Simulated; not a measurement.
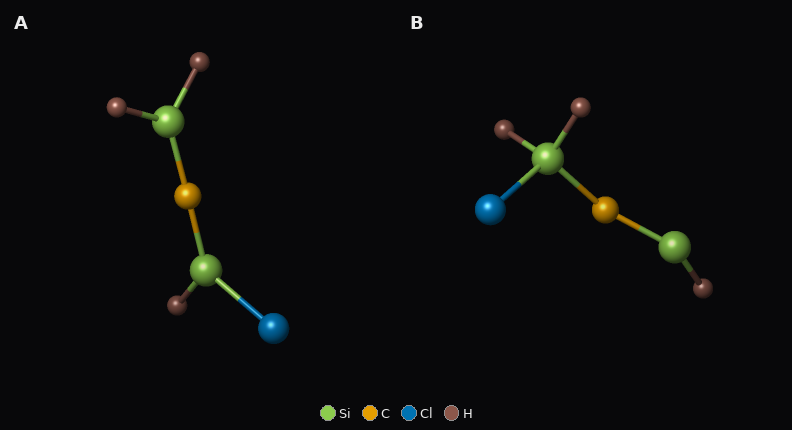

2 stationary structures of one formula. Geometries: PBE0-D4/def2-TZVP. Electronic energies: RHF-CCSD(T) (frozen core)/def2-TZVPP, without zero-point energy. No frequency run is at hand to confirm each as a minimum. Each is one conformer, not always the lowest.

> Rank them by energy, lowest first.

A is lowest (Cs); B lies 0.353 eV above it (C1).

Give E(B) − E(A) in eV at these levels too: RHF-CCSD(T) (frozen core)/def2-TZVPP; r2SCAN-D4/def2-TZVPP; B3LYP-D4/def2-TZVPP; PBE-D4/def2-TZVPP; PBE0-D4/def2-TZVPP; ωB97M-V/def2-TZVPP; PBE0-D4/def2-TZVP.

| level | E(B) − E(A) (eV) |
| --- | --- |
| RHF-CCSD(T) (frozen core)/def2-TZVPP | +0.353 |
| r2SCAN-D4/def2-TZVPP | +0.601 |
| B3LYP-D4/def2-TZVPP | +0.612 |
| PBE-D4/def2-TZVPP | +0.560 |
| PBE0-D4/def2-TZVPP | +0.649 |
| ωB97M-V/def2-TZVPP | +0.657 |
| PBE0-D4/def2-TZVP | +0.648 |

Timing: 14 timed runs behind this (inputs of 7 atoms) needed 3.1 to 99 s of wall time each (median 6 s), on 2 threads of Intel Xeon Platinum 8259CL. The hosts were shared with other jobs. The program was a development build.
